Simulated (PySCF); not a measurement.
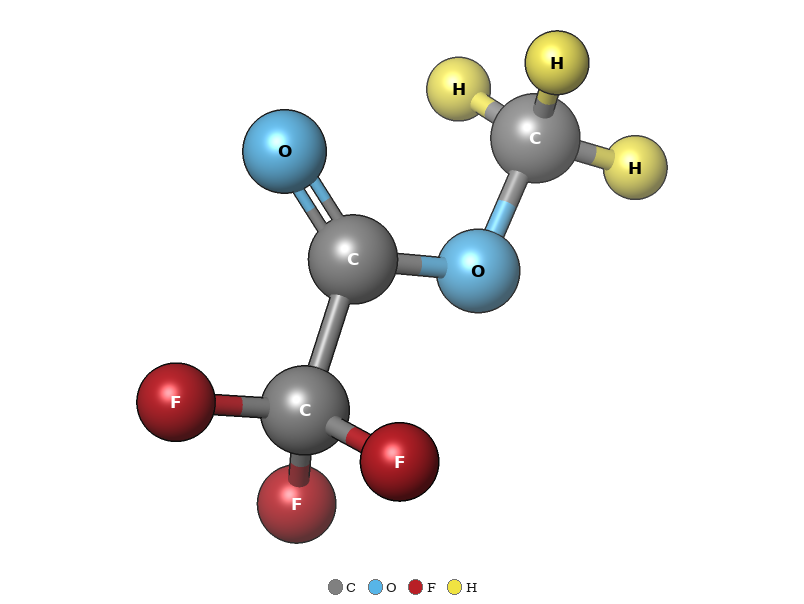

Orthographic view. Distant atoms are faded towards the background colour. Computed geometry: PBE0-D3(BJ)/def2-TZVP optimisation. No frequency run is at hand to confirm it as a minimum.

Write the InChI string.

Answer. InChI=1S/C3H3F3O2/c1-8-2(7)3(4,5)6/h1H3

Run time: the PBE0-D3(BJ)/def2-TZVP geometry optimisation behind this (11 atoms in its input) needed 7.1 min of wall time on 2 threads of Intel Xeon at 2.5 GHz, with a peak memory of 1.3 GiB. The host was shared, so the time is rough.
